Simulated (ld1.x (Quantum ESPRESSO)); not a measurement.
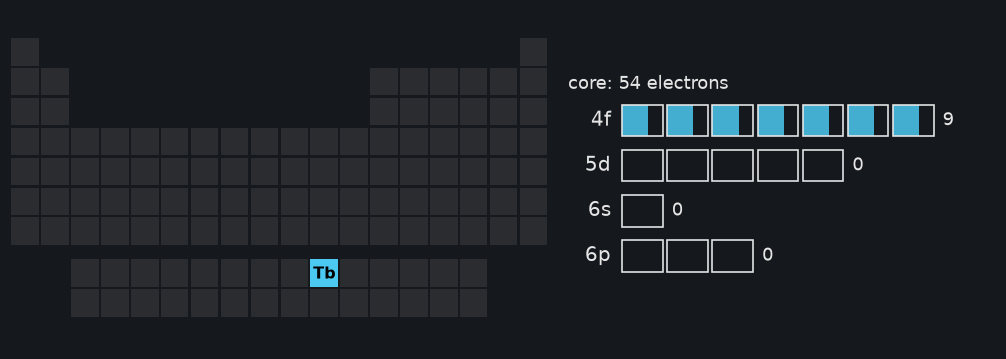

*Left, the place of terbium in the periodic table; right, the valence shells of the reference configuration: a box for each of the 2l + 1 orbitals, shaded by the share of the shell that is filled, with the electron count at the right.*

Run report: Tb, pseudopotential generation

- system: terbium (Tb, Z = 65), core [Xe], reference valence 4f9 5d0 6s0 6p0 (an ion of charge +2), valence charge 11.
- method: TM potential, LDA (PZ), scalar-relativistic, made with ld1.x (Quantum ESPRESSO) 7.5

## The input
```
 &input
   title='Tb', zed=65., rel=1, dft='PZ', iswitch=3,
   config='[Xe] 4f9 5d0 6s0 6p0',
   nld=4, rlderiv=3.55, eminld=-3.0, emaxld=5.0, deld=0.02
 /
 &inputp
   pseudotype=2, tm=.true., lloc=2,
   nlcc=.true., rcore=0.60,
   file_pseudopw='Tb.UPF', file_wfcaegen='ae.wfc', file_wfcncgen='nc.wfc', file_beta='beta', file_chi='chi'
 /
4
6S  1  0   0.00   0.00  3.25  3.25  0.0
6P  2  1   0.00   0.00  2.95  2.95  0.0
4F  4  3   9.00   0.00  0.75  0.75  0.0
5D  3  2   0.00   0.00  3.20  3.20  0.0
 &test
   configts(1)='4f9 5d0 6s0 6p0'
 /
```

Hardware: 1 CPU thread, shared host.

Run as:
```bash
ld1.x < Tb.in > Tb.out
```

## Log
```
     Program LD1 v.7.5
     --------------------------- All-electron run ----------------------------

     Tb
     scalar relativistic calculation

     atomic number is 65.00
     dft =PZ   lsd =0 sic =0 latt =0  beta=0.20 tr2=1.0E-14
     Exchange-correlation= PZ
                           (   1   1   0   0   0   0   0)
     mesh =1263 r(mesh) =  99.54529 a.u. xmin = -7.00 dx = 0.01250
     1 Ry =  13.60569312 eV, c = 137.03599908

     n l     nl                  e(Ry)          e(Ha)          e(eV)
     1 0     1S 1( 2.00)     -3809.2761     -1904.6381    -51827.8420
     2 0     2S 1( 2.00)      -632.3880      -316.1940     -8604.0773
     2 1     2P 1( 6.00)      -562.2774      -281.1387     -7650.1742
     3 0     3S 1( 2.00)      -141.0078       -70.5039     -1918.5085
     3 1     3P 1( 6.00)      -119.3877       -59.6939     -1624.3528
     4 0     4S 1( 2.00)       -28.7022       -14.3511      -390.5128
     4 1     4P 1( 6.00)       -21.5812       -10.7906      -293.6270
     3 2     3D 1(10.00)       -91.1619       -45.5810     -1240.3209
     5 0     5S 1( 2.00)        -4.5325        -2.2662       -61.6675
     5 1     5P 1( 6.00)        -2.8597        -1.4298       -38.9079
     4 2     4D 1(10.00)       -11.8076        -5.9038      -160.6507
     4 3     4F 1( 9.00)        -1.2588        -0.6294       -17.1265
     5 2     5D 1( 0.00)        -1.0115        -0.5058       -13.7627
     6 0     6S 1( 0.00)        -1.0541        -0.5270       -14.3414
     6 1     6P 1( 0.00)        -0.7287        -0.3644        -9.9146

     final scf error:  5.7E-15 reached in  25 iterations

     Etot =  -23401.105456 Ry,  -11700.552728 Ha, -318388.259578 eV

     Ekin =   25182.725841 Ry,   12591.362920 Ha,  342628.439792 eV
     Encl =  -57141.895473 Ry,  -28570.947736 Ha, -777455.094271 eV
     Eh   =    9053.724602 Ry,    4526.862301 Ha,  123182.198559 eV
     Exc  =    -495.660427 Ry,    -247.830213 Ha,   -6743.803658 eV

     normalization and overlap integrals

     s(1S/1S) =  1.000000  <r> =   0.0215  <r2> =    0.0006  r(max) =   0.0136
     s(2S/2S) =  1.000000  <r> =   0.0916  <r2> =    0.0099  r(max) =   0.0772
     s(2P/2P) =  1.000000  <r> =   0.0809  <r2> =    0.0080  r(max) =   0.0632
     s(3S/3S) =  1.000000  <r> =   0.2396  <r2> =    0.0656  r(max) =   0.2205
     s(3P/3P) =  1.000000  <r> =   0.2383  <r2> =    0.0658  r(max) =   0.2150
     s(4S/4S) =  1.000000  <r> =   0.5418  <r2> =    0.3315  r(max) =   0.5031
     s(4P/4P) =  1.000000  <r> =   0.5741  <r2> =    0.3751  r(max) =   0.5289
     s(3D/3D) =  1.000000  <r> =   0.2166  <r2> =    0.0551  r(max) =   0.1761
     s(5S/5S) =  1.000000  <r> =   1.3241  <r2> =    1.9745  r(max) =   1.1772
     s(5P/5P) =  1.000000  <r> =   1.5610  <r2> =    2.7689  r(max) =   1.3507
     s(4D/4D) =  1.000000  <r> =   0.6243  <r2> =    0.4527  r(max) =   0.5491
     s(4F/4F) =  1.000000  <r> =   0.8922  <r2> =    1.0794  r(max) =   0.5561
     s(5D/5D) =  1.000000  <r> =   2.4534  <r2> =    7.0324  r(max) =   1.9652
     s(6S/6S) =  1.000000  <r> =   3.3783  <r2> =   12.7682  r(max) =   3.0438
     s(6P/6P) =  1.000000  <r> =   4.1875  <r2> =   19.6952  r(max) =   3.7645

     ------------------------ End of All-electron run ------------------------

     --------------------- Generating NC pseudopotential ---------------------

      Generating local pot.: lloc=2, matching radius rcloc =   3.2000

      Computing core charge for nlcc:

       r > 0.61 : true rho core
       r < 0.61 : rho core = a sin(br)/r    a=  88.00  b=   3.95

      Integrated core pseudo-charge :  29.40

      Wfc   6S  rcut= 3.240  Using Troullier-Martins method

      Wfc   6P  rcut= 2.932  Using Troullier-Martins method

      Wfc   4F  rcut= 0.741  Using Troullier-Martins method

     ------------------- End of pseudopotential generation -------------------

     --------------------------- All-electron run ----------------------------

     Tb
     scalar relativistic calculation

     atomic number is 65.00
     dft =PZ   lsd =0 sic =0 latt =0  beta=0.20 tr2=1.0E-14
     Exchange-correlation= PZ
                           (   1   1   0   0   0   0   0)
     mesh =1263 r(mesh) =  99.54529 a.u. xmin = -7.00 dx = 0.01250
     1 Ry =  13.60569312 eV, c = 137.03599908

     n l     nl                  e(Ry)          e(Ha)          e(eV)
     1 0     1S 1( 2.00)     -3809.2761     -1904.6381    -51827.8420
     2 0     2S 1( 2.00)      -632.3880      -316.1940     -8604.0773
     2 1     2P 1( 6.00)      -562.2774      -281.1387     -7650.1742
     3 0     3S 1( 2.00)      -141.0078       -70.5039     -1918.5085
     3 1     3P 1( 6.00)      -119.3877       -59.6939     -1624.3528
     4 0     4S 1( 2.00)       -28.7022       -14.3511      -390.5128
     4 1     4P 1( 6.00)       -21.5812       -10.7906      -293.6270
     3 2     3D 1(10.00)       -91.1619       -45.5810     -1240.3209
     5 0     5S 1( 2.00)        -4.5325        -2.2662       -61.6675
     5 1     5P 1( 6.00)        -2.8597        -1.4298       -38.9079
     4 2     4D 1(10.00)       -11.8076        -5.9038      -160.6507
     4 3     4F 1( 9.00)        -1.2588        -0.6294       -17.1265
     5 2     5D 1( 0.00)        -1.0115        -0.5058       -13.7627
     6 0     6S 1( 0.00)        -1.0541        -0.5270       -14.3414
     6 1     6P 1( 0.00)        -0.7287        -0.3644        -9.9146

     final scf error:  5.7E-15 reached in  25 iterations

     Etot =  -23401.105456 Ry,  -11700.552728 Ha, -318388.259578 eV

     Ekin =   25182.725841 Ry,   12591.362920 Ha,  342628.439792 eV
     Encl =  -57141.895473 Ry,  -28570.947736 Ha, -777455.094271 eV
     Eh   =    9053.724602 Ry,    4526.862301 Ha,  123182.198559 eV
     Exc  =    -495.660427 Ry,    -247.830213 Ha,   -6743.803658 eV

     normalization and overlap integrals

     s(1S/1S) =  1.000000  <r> =   0.0215  <r2> =    0.0006  r(max) =   0.0136
     s(2S/2S) =  1.000000  <r> =   0.0916  <r2> =    0.0099  r(max) =   0.0772
     s(2P/2P) =  1.000000  <r> =   0.0809  <r2> =    0.0080  r(max) =   0.0632
     s(3S/3S) =  1.000000  <r> =   0.2396  <r2> =    0.0656  r(max) =   0.2205
     s(3P/3P) =  1.000000  <r> =   0.2383  <r2> =    0.0658  r(max) =   0.2150
     s(4S/4S) =  1.000000  <r> =   0.5418  <r2> =    0.3315  r(max) =   0.5031
     s(4P/4P) =  1.000000  <r> =   0.5741  <r2> =    0.3751  r(max) =   0.5289
     s(3D/3D) =  1.000000  <r> =   0.2166  <r2> =    0.0551  r(max) =   0.1761
     s(5S/5S) =  1.000000  <r> =   1.3241  <r2> =    1.9745  r(max) =   1.1772
     s(5P/5P) =  1.000000  <r> =   1.5610  <r2> =    2.7689  r(max) =   1.3507
     s(4D/4D) =  1.000000  <r> =   0.6243  <r2> =    0.4527  r(max) =   0.5491
     s(4F/4F) =  1.000000  <r> =   0.8922  <r2> =    1.0794  r(max) =   0.5561
     s(5D/5D) =  1.000000  <r> =   2.4534  <r2> =    7.0324  r(max) =   1.9652
     s(6S/6S) =  1.000000  <r> =   3.3783  <r2> =   12.7682  r(max) =   3.0438
     s(6P/6P) =  1.000000  <r> =   4.1875  <r2> =   19.6952  r(max) =   3.7645

     ------------------------ End of All-electron run ------------------------

     Computing logarithmic derivative in   3.55865

 %%%%%%%%%%%%%%%%%%%%%%%%%%%%%%%%%%%%%%%%%%%%%%%%%%%%%%%%%%%%%%%%%%%%%%%%%%%%%%
     Error in routine run_pseudo (1):
     Errors in PS-KS equation
 %%%%%%%%%%%%%%%%%%%%%%%%%%%%%%%%%%%%%%%%%%%%%%%%%%%%%%%%%%%%%%%%%%%%%%%%%%%%%%

     stopping ...
```

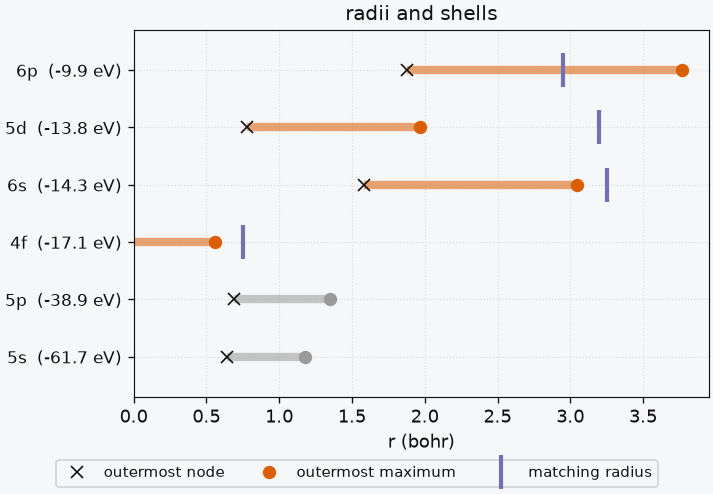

*Outer shells of the all-electron reference atom: each bar runs from the outermost node (or the nucleus) to the outermost maximum of u(r); the tick is the radius chosen for the pseudo-wave. Shells without a tick have no pseudo-wave of their own. Levels, nodes and maxima are from ld1.x, scalar-relativistic.*

- Radii against the shells: 4f: 0.75 bohr, outside the maximum; 6s: 3.25 bohr, outside the maximum; 5d: 3.20 bohr, outside the maximum; 6p: 2.95 bohr, between node and maximum.

## Outcome

- outcome: ended with an error

## What went wrong

The generator stopped with the message “run_pseudo: Errors in PS-KS equation”. In words: the pseudo-atom solver did not find the valence states with the expected number of nodes, which is the usual sign of a ghost state.

Time and hardware: the calculation behind this lasted 0.5 s of wall time on one thread (processor not recorded).
